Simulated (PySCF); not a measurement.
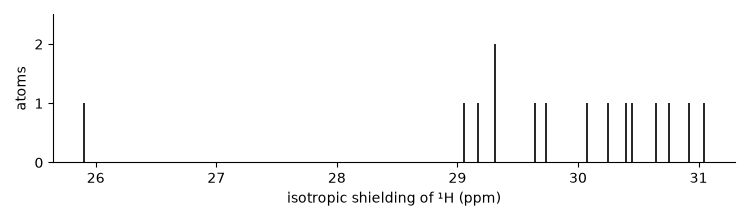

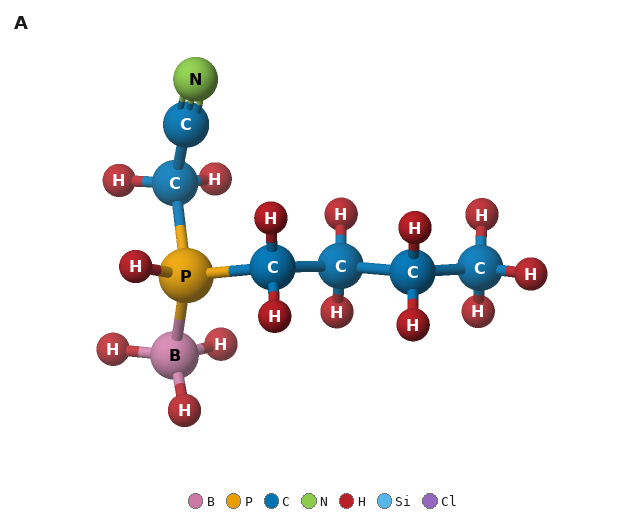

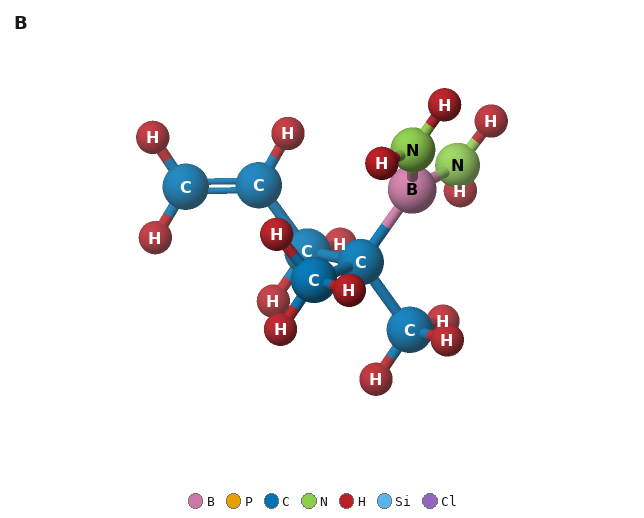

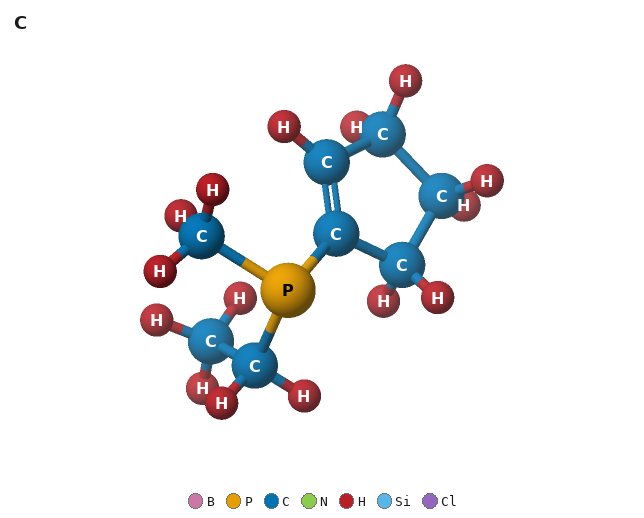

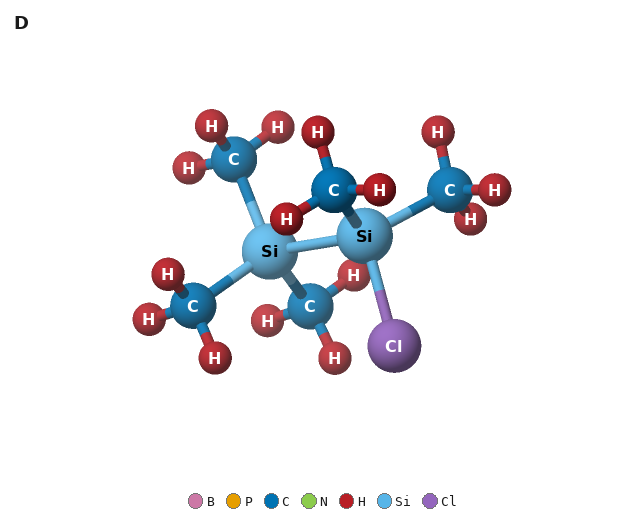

The sticks are computed shieldings of one of the molecules, for one fixed geometry (GFN2-xTB) with near-equal lines merged to their mean. Low shielding means a high chemical shift. Method: GIAO PBE0/pcSseg-1 NMR shielding, non-relativistic, gas phase (PySCF 2.14.0).

> Which molecule gives this pattern?

C, `CCP(C)C1=CCCC1`. Its 15 H atoms give lines at 25.90, 29.05, 29.17, 29.31 (2 atoms), 29.65, 29.74, 30.08, 30.25, 30.40, 30.45, 30.64, 30.76, 30.92, 31.04 ppm.

The geometry is semi-empirical. Around B, P such bond lengths and angles can be off by a tenth of an ångström or more and by several degrees, and values that hang on the shape move with them.

Cost: 4 timed runs behind this (PBE0/pcSseg-1 NMR shielding; inputs of 23 to 24 atoms) took 42 to 66 s of wall time each, on one thread of Arm Neoverse V1 or Arm Neoverse V2. The hosts were shared with other jobs, which can slow a run.
